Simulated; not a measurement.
```sh
dft run in.yaml --threads 2 --pin off --events-out ev --progress --plain --max-ram 4352MiB
```

```yaml
crystal:
  periodic: [false, false, false]
  atoms:
    - {symbol: C, position_ang: [0.674526, 0.394065, -1.362225]}
    - {symbol: C, position_ang: [0.120357, -0.030005, -0.234276]}
    - {symbol: C, position_ang: [-0.378879, -0.567578, 0.795485]}
    - {symbol: Se, position_ang: [-1.077781, -1.293853, 2.234795]}
    - {symbol: H, position_ang: [0.661776, 1.497372, -1.433779]}
basis:
  gaussian: {orbitals: "def2-TZVPPD.json"}
total_charge: -1
hamiltonian: {xc: {name: wB97M-V}}
```

What structure does this define?

The species is C₃HSe⁻. All atoms lie on one plane. Coordination: 1 C bent; 2 C linear.

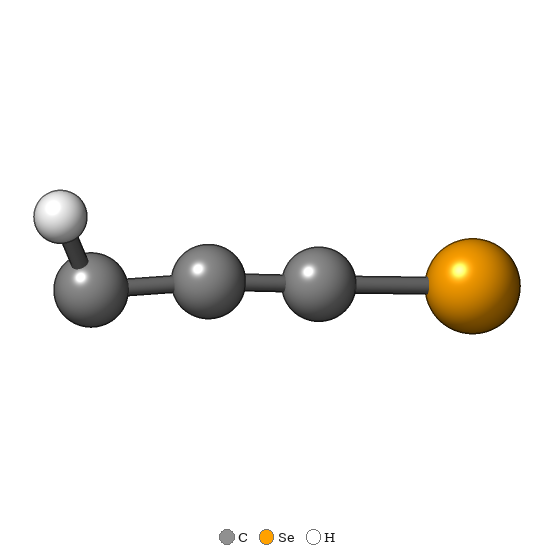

Cost: a run of the wB97M-V/def2-TZVPPD calculation behind this (5 atoms in its input) needed 41 s on 2 threads of Intel Xeon Platinum 8259CL. The host was shared, and the program was a development build.
